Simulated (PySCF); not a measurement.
Input file:

```
{"job": {"kind": "nmr", "xc": "PBE0", "basis": "pcSseg-1"}, "charge": 0, "multiplicity": 1}
Si    -2.955664     0.021391    -0.599203
N     -1.309956     0.004829    -0.066771
C     -1.085921     0.147070     1.364997
Si     0.779187     0.142335     1.727371
N      1.352793    -0.036498     0.096395
Si     2.992257    -0.117706    -0.415144
Cl     4.118118     0.174854     1.209825
Si     0.068310    -0.165366    -1.078183
H     -3.682016    -1.073565     0.055566
H     -2.904651    -0.147512    -2.046809
H     -3.572304     1.298034    -0.218469
H     -1.591929    -0.665792     1.894467
H     -1.553346     1.071984     1.715255
H      1.234712     1.411421     2.301389
H      1.184115    -1.008100     2.541087
H      3.296997    -1.438776    -0.959181
H      3.271268     0.942968    -1.378542
H      0.146871    -1.478309    -1.727661
H      0.201357     0.925990    -2.046749
```

Launched as:

```sh
OMP_NUM_THREADS=1 python probes_run.py task.json out
```

Geometry: GFN2-xTB.

Method: PBE0/pcSseg-1, SCF density, gas phase, non-relativistic (PySCF).

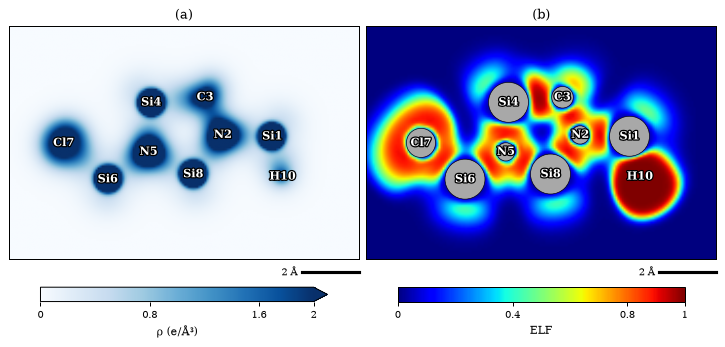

CH$_{11}$ClN$_{2}$Si$_{4}$ (SMILES [SiH3]N1C[SiH2]N([SiH2]Cl)[SiH2]1). (a) electron density; (b) electron localisation function on the plane of atoms Si6, N5 and Si8. Grey discs cover the atomic cores in the ELF map.

### Read the bonding off the picture.

- Atoms in the plane: Si, N, C, Cl and H.
- C–N (1.46 Å): ρ is about 1.8 e/Å³ halfway; the ELF peaks at about 0.90 between the atoms, as expected for localised, covalent bonding.
- Si–N (1.72 Å): the density is about 1.1 e/Å³ at the midpoint; the ELF peaks at about 0.90 between the atoms (a polar covalent bond).
- C–Si (1.90 Å): ρ at the midpoint is about 0.94 e/Å³; the ELF peaks at about 1 between the atoms (localised, covalent bonding).
- Si–Cl (2.00 Å): ρ at the midpoint is about 1 e/Å³; the ELF peaks at about 0.90 between the atoms; a polar covalent bond.
- Si–H (1.46 Å): ρ is about 0.81 e/Å³ halfway; the ELF climbs to about 1 towards the hydrogen, as it does in any bond to H.
- The ELF also peaks beside Cl7, away from the bonds: lone-pair regions.

Time and hardware: the PBE0/pcSseg-1 NMR shielding run behind this (19 atoms in its input) took 65 s (wall time) on one thread of Arm Neoverse V1, with a peak memory of 1.1 GiB. The host was shared with other jobs.
